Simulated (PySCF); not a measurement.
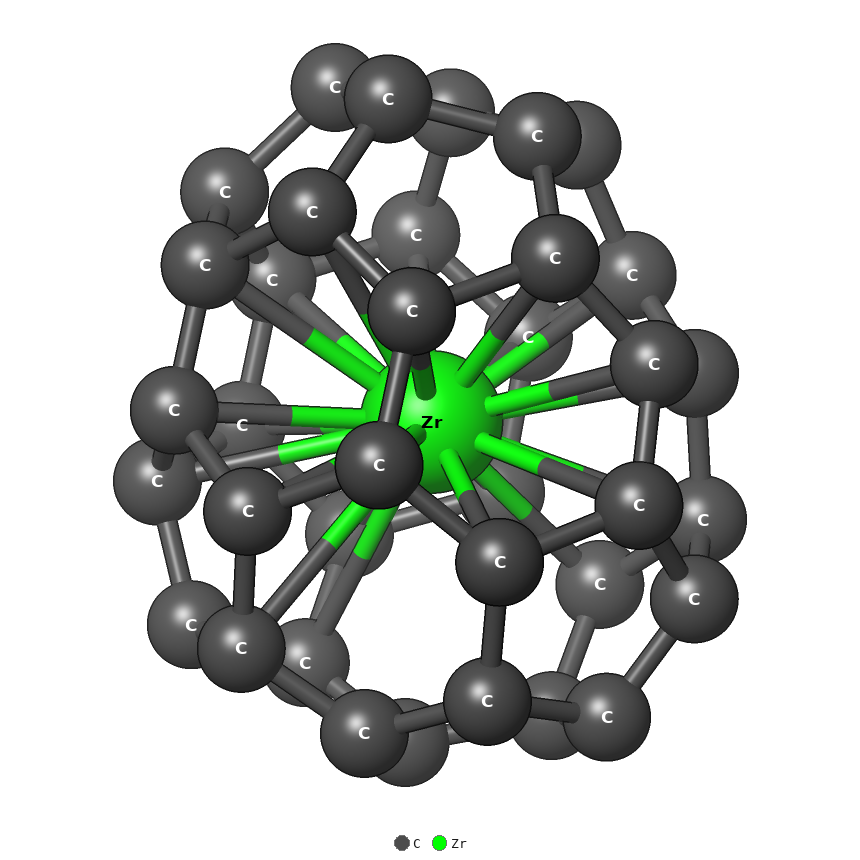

Charge 0, singlet. The geometry was computed by an optimisation with GFN2-xTB. No frequency run is at hand to confirm it as a minimum. Level of theory: B3LYP/def2-SVP, gas phase, core potentials on Zr (PySCF 2.14.0). Excitations: vertical, linear response.

What does the calculation give?

The species is C36Zr.
- dipole moment: 0.79 D
- HOMO energy (Kohn–Sham orbital): −5.38 eV
- LUMO energy (Kohn–Sham orbital): −4.21 eV
- HOMO–LUMO gap: 1.17 eV
- mean static polarisability: 313.2 bohr³
- lowest vertical singlet excitation: 0.39 eV
- its oscillator strength: 0.000

The geometry is semi-empirical. Around Zr such bond lengths and angles can be off by a tenth of an ångström or more and by several degrees, and values that hang on the shape move with them.

The TDDFT B3LYP/def2-SVP run behind this (37 atoms in its input) needed 5.1 min on 2 threads of AMD EPYC 9R45, with a peak memory of 1.8 GiB. The host was shared with other jobs.
